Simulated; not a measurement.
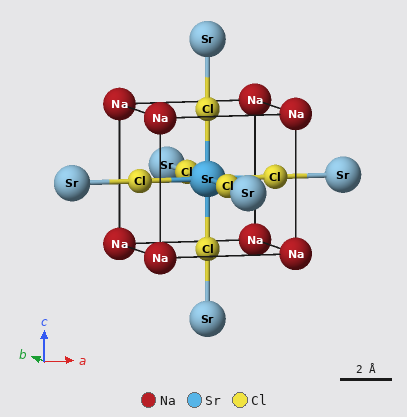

Structure drawing (ball-and-stick), viewed slightly off an axis. Lines trace the edges of the unit cell. The first bonded neighbours in the surrounding cells are also shown, in fainter colours.

NaSrCl3, a = 5.653 Å, b = 5.653 Å, c = 5.620 Å, α = 90.00°, β = 90.00°, γ = 90.00°. Strictly the space group is P4/mmm (No. 123, within 0.01 Å). It is a distorted form of a primitive cubic structure, space group Pm-3m (No. 221) within 0.25 Å: cubic perovskite. The model was built from a structure type filled with these elements by a generator (whether the compound takes this form wasn't checked). The cell was then strained or its atoms displaced on purpose. It was run through an electronic-structure code as a DFT input.

This one geometry was computed with an electronic-structure code (DFT, plane waves, PAW) at three levels of theory: r2SCAN, PBE and HSE06. It was relaxed with r2SCAN and then strained.

How does the band gap change with the level of theory?

PBE: a gap of 3.61 eV, indirect; r2SCAN: a gap of 4.38 eV, indirect; HSE06: a gap of 4.87 eV, indirect.

Collect the results in a table.

| level | cutoff (eV) | k-mesh of the run's cell | gap (eV) | pressure (GPa) |
| --- | --- | --- | --- | --- |
| r2SCAN | 500 | 4×4×4 | 4.38 | -0.2 |
| PBE | 420 | 4×4×4 | 3.61 | 0.1 |
| HSE06 | 420 | 4×4×4 | 4.87 | -0.1 |

Gaps are taken on the k-mesh, the band path or extra points of each run.

Wall-clock times with 5 atoms in the input: PBE single point, 4 s; r2SCAN single point, 9.5 s; HSE06 single point, 1.7 min. They ran on 4 threads of Arm Neoverse N1. Launch command: `dft run input.yaml --threads 4 --pin off --max-ram 4608MiB --backend cpu --events-out ev --progress --plain --runs-dir out`. This isn't a like-for-like benchmark. The hosts were shared, and the program was a development build.
